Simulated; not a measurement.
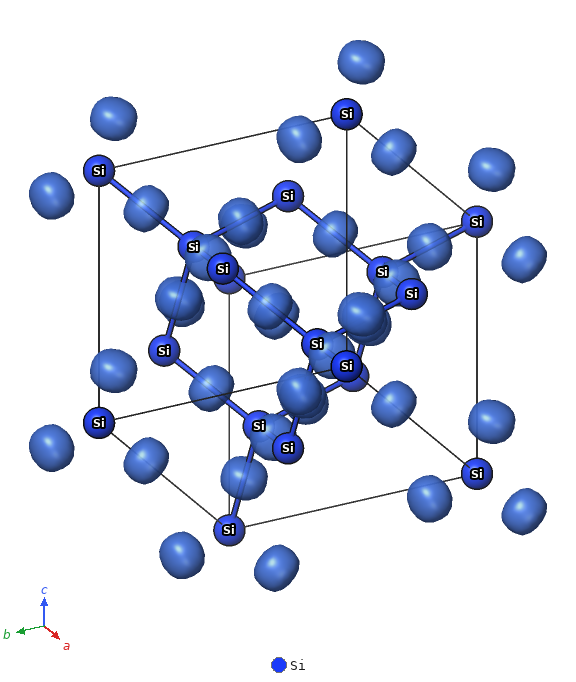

Si. Isosurface of the ELF at 0.9 (blue), seen at an oblique angle. Only the valence region is drawn (cores and ρ < 0.01 e/Å³ removed). Sticks mark near contacts.

Space group Fd-3m; a generated structure, not necessarily the stable one.

These are results of DFT PBEsol, scalar-relativistic, plane waves, PAW, not measurements.

The calculation's input:

```
crystal:
  lattice:
    - [5.55, 0.0, 0.0]
    - [0.0, 5.55, 0.0]
    - [0.0, 0.0, 5.55]
  atoms:
    - { symbol: Si, position: [0.0, 0.0, 0.0] }
    - { symbol: Si, position: [0.0, 0.5, 0.5] }
    - { symbol: Si, position: [0.5, 0.0, 0.5] }
    - { symbol: Si, position: [0.5, 0.5, 0.0] }
    - { symbol: Si, position: [0.25, 0.25, 0.25] }
    - { symbol: Si, position: [0.25, 0.75, 0.75] }
    - { symbol: Si, position: [0.75, 0.25, 0.75] }
    - { symbol: Si, position: [0.75, 0.75, 0.25] }
scf:
  occupations: { method: gaussian, width: 0.02 }
output:
  forces: true
  stress: true
  eigenvalues: true
  write_density: true
  write_potential: true
  elf: true
  volumetric_format: npy
kpoints:
  mp_grid: { grid: [6, 6, 6] }
hamiltonian:
  xc: pbesol
relax:
  f_tol: 0.01
  adjacent_minimum: "off"
  cell: { stress_tol: 0.03, fix: [shape] }
```

Command:

```sh
dft run input.yaml --threads 4 --pin off --max-ram 12288MiB --backend cpu --events-out ev --progress --plain --runs-dir out
```

Below, planes, directions and counts refer to the conventional cell (a = 5.43 Å, b = 5.43 Å, c = 5.43 Å, α = 90.00°, β = 90.00°, γ = 90.00°).

The fields are those of the relaxed geometry.

Q: What do the ELF domains correspond to?

A: At this value the surface marks out 16 regions between bonded Si–Si atoms (shared pairs), counted in one cell of 8 atoms. Regions shared between cells count once. Profiles from the grid: Si–Si (2.35 Å): the ELF peaks at about 0.95 between the atoms; localised, covalent bonding.

The PBEsol cell relaxation behind this (8 atoms in its input) took 9.5 s of wall time on 4 threads of Arm Neoverse V1, with a peak memory of 0.49 GiB. The host was shared, so the time is rough. The program was a development build.
